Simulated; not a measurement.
# CH5BrSi: what the fields show

```yaml
atoms:
  - { symbol: C, position_ang: [-1.4715, -1.0869, -0.2531] }
  - { symbol: Br, position_ang: [-2.2381, -2.0382, -1.7658] }
  - { symbol: Si, position_ang: [-2.8433, -0.3789, 0.8394] }
  - { symbol: H, position_ang: [-3.6938, -1.4899, 1.3543] }
  - { symbol: H, position_ang: [-3.6713, 0.5734, 0.0454] }
  - { symbol: H, position_ang: [-2.2158, 0.3440, 1.9898] }
  - { symbol: H, position_ang: [-0.8248, -0.2987, -0.6628] }
  - { symbol: H, position_ang: [-0.8413, -1.8034, 0.2918] }
```

Geometry: PBE0-D3(BJ)/def2-SVP.

Computed with isolated molecule in a Gaussian basis; Kohn-Sham density functional theory, functional PBE0.

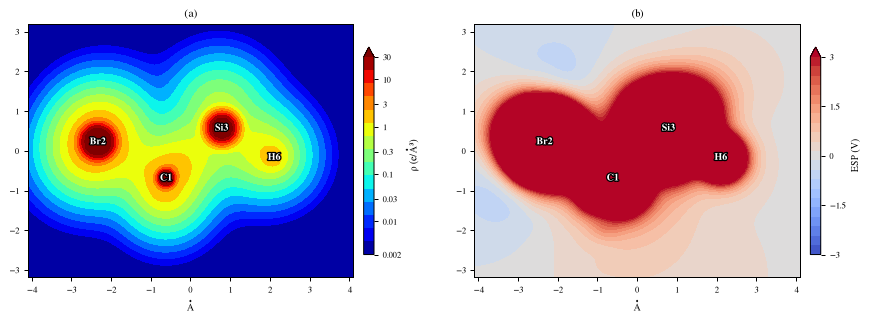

Figure 1. (a) electron density; (b) electrostatic potential on the plane of atoms C1, Si3 and H6.

Read the bonding off the picture.

The plane passes through C, Br, Si and H nuclei. C–Si (1.89 Å): ρ is about 0.94 e/Å³ halfway. C–Br (1.94 Å): ρ is about 1 e/Å³ halfway. Si–H (1.50 Å): the density is about 0.8 e/Å³ at the midpoint. In this plane, outside the dense part of the molecule, the potential is most negative (−0.5 V) near Br2.

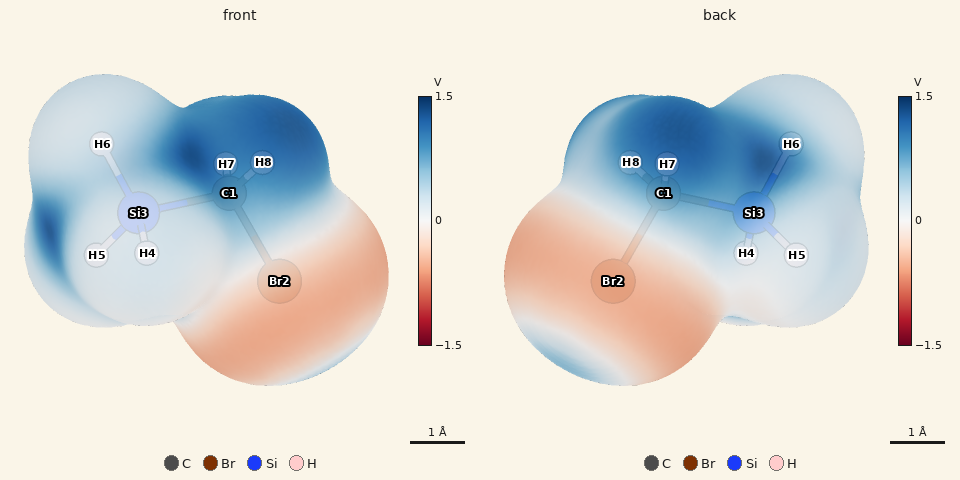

Figure 2. The molecular electrostatic potential painted on the density surface at 0.002 e/bohr³, seen from the front and from behind; red is negative and blue positive.

Describe the electrostatic potential map.

The most negative region (about −0.6 V) lies over Br2, the most positive (about +1.3 V) over Si3, H7 and H8. Br2 shows a σ-hole: about +0.6 V at the tip opposite its bond, against about −0.5 V on its flanks.

How polar is the molecule by this calculation?

Its dipole moment is 1.63 D.

Run time: the run behind this (8 atoms in its input) needed 9.3 s of wall time on 2 threads of Intel Xeon at 2.5 GHz (Skylake/Cascade Lake). Launch command: `dft run input.yaml --threads 2 --pin off --max-ram 4350MiB --events-out events.jsonl --progress --plain --runs-dir runs`. The host was shared with other jobs. The program was a development build.
